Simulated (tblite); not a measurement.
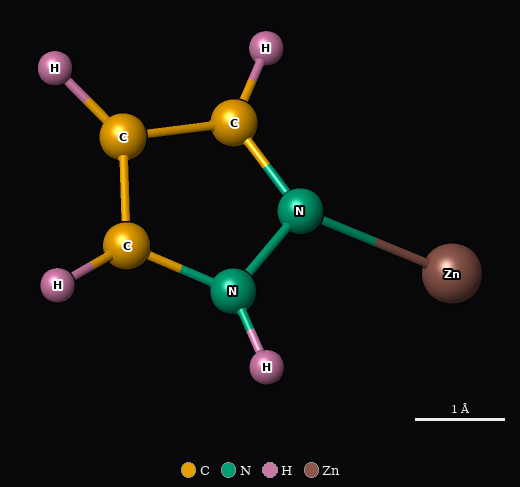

*The structure (ball-and-stick view, seen at a tilt). Sticks mark near contacts.*

Bond lengths as drawn: C–C 1.39 to 1.42 Å, C–H 1.09 Å, C–N 1.32 Å, H–N 1.03 Å, N–N 1.37 Å and N–Zn 2.07 Å.

# Frequency calculation, with input and output: C3H4N2Zn (charge +2)

System: C3H4N2Zn, charge +2.
Method: GFN2-xTB harmonic vibrations, gas phase (tblite 0.8.0).

**Output**
```
mode    cm-1     km/mol
  1     135.7      2.02
  2     161.3      0.69
  3     195.1     11.25
  4     529.0     26.68
  5     567.8     29.67
  6     647.5    107.04
  7     737.7    185.59
  8     799.1     12.75
  9     819.3     64.42
 10     828.4     24.29
 11     866.1      4.78
 12     947.5     26.47
 13    1002.7     46.06
 14    1065.6     26.66
 15    1068.0     12.43
 16    1132.9     11.39
 17    1247.4     94.16
 18    1293.5     75.72
 19    1380.1     59.15
 20    1435.0     10.35
 21    2955.3    373.89
 22    2997.9    353.80
 23    3013.9    201.89
 24    3172.1    275.57
ZPE 173.451  H(298)-E 191.141  G(298)-E 93.112 kJ/mol  S 328.79 J/(mol K)
```

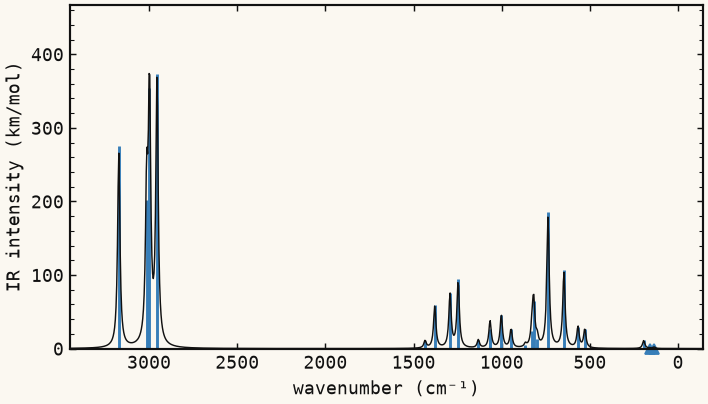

*Harmonic infrared spectrum, unscaled: sticks (degenerate modes added up, dark ones marked on the axis) with a Lorentzian envelope of 16 cm⁻¹ full width, scaled to the tallest stick.*

24 modes from 136 to 3172 cm⁻¹, none imaginary. The strongest line is at 2955 cm⁻¹ (374 km/mol).

This output came from the following input.

**Input**
```
{"job": {"kind": "ir", "xc": "GFN2-xTB", "basis": "xTB"}, "charge": 2, "multiplicity": 1}
C      0.189072     0.981127     0.015448
C      1.286127     0.135353    -0.144437
N      0.803789    -1.096310    -0.080908
N     -0.563931    -1.088209    -0.092623
C     -0.970879     0.156405     0.039478
H      0.252797     2.038304     0.270180
H      2.340894     0.395645    -0.153753
H     -1.143832    -1.936481    -0.064573
H     -2.007128     0.453783     0.176851
Zn     1.755462    -2.765836    -0.840300
```

The first line tells a small driver script what to run in tblite; the rest is the geometry in Å.

Launched with:
```bash
OMP_NUM_THREADS=1 python <driver script> task.json out
```

**Key numbers**

| quantity | value |
| --- | --- |
| outcome | converged |
| total energy | −372.5386 eV |
| zero-point energy | 41.4560 kcal/mol |
| hardware | 1 CPU thread, shared host |
| peak memory | 0.51 GiB |

Cost: the GFN2-xTB harmonic vibrations run behind this (10 atoms in its input) took 0.36 s of wall time on one thread of Arm Neoverse N1. The machine was shared with other jobs, which can slow a run.
